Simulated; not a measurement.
```xyz
17

Si   -0.1223    0.2220   -0.3112
H    -0.4086   -1.7032    3.4272
C     0.4835    1.3921    1.0129
C     0.8553   -1.3703   -0.3068
C    -0.0501    1.0196   -1.9995
H    -0.8741   -1.5504    2.8618
Se   -2.3112   -0.2030    0.2634
H     0.4341    0.9290    2.0008
H     1.5241    1.6692    0.8206
H    -0.1102    2.3088    1.0340
H     0.8163   -1.8501    0.6730
H     0.4634   -2.0746   -1.0444
H     1.9033   -1.1737   -0.5535
H     0.9851    1.2495   -2.2704
H    -0.6251    1.9478   -2.0165
H    -0.4592    0.3560   -2.7650
H    -2.5043   -1.1687   -0.8265
```

The product side of a reaction path; geometry: PBE0-D4/def2-TZVP.

The calculation used RKS PBE0-D4/def2-TZVPP.

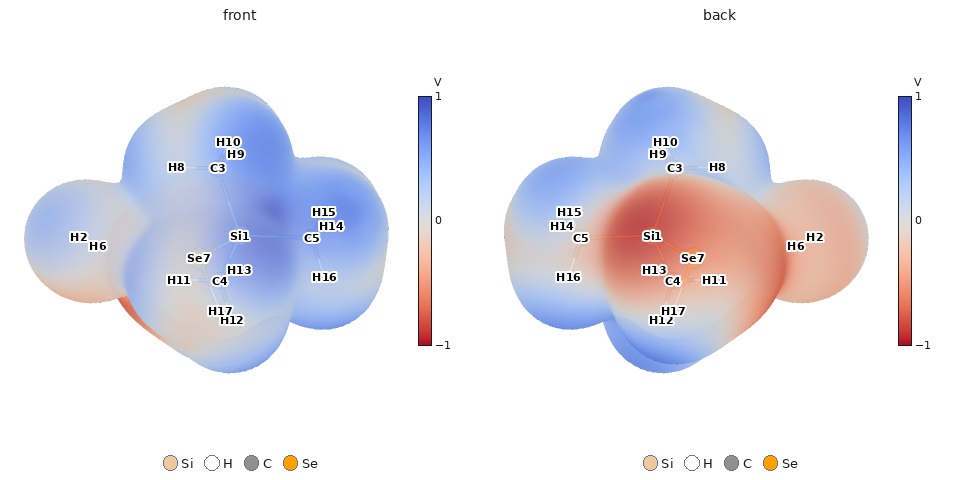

C3H10SeSi···H2. The molecular electrostatic potential painted on the density surface at 0.001 e/bohr³, seen from the front and from behind; red is negative and blue positive.

Which sites attract a positive test charge, and which a negative one?

Answer. A positive charge is drawn to the negative regions and a negative charge to the positive ones. The most negative region (about −0.8 V, or −18 kcal/mol for a unit charge) lies over Se7, the most positive (about +0.7 V, or +16 kcal/mol for a unit charge) over Si1, H14 and H17.

Time and hardware: the PBE0-D4/def2-TZVPP run behind this (17 atoms in its input) took 6 s (wall time) on one NVIDIA H100 GPU, with 5 threads of AMD EPYC 7R13. Command: `dft run in.yaml --threads 5 --pin off --events-out ev --progress --plain --max-ram 66560MiB --backend cuda --devices 0, --max-vram 37GiB`. The host and GPU were shared with other jobs. The program was a development build.
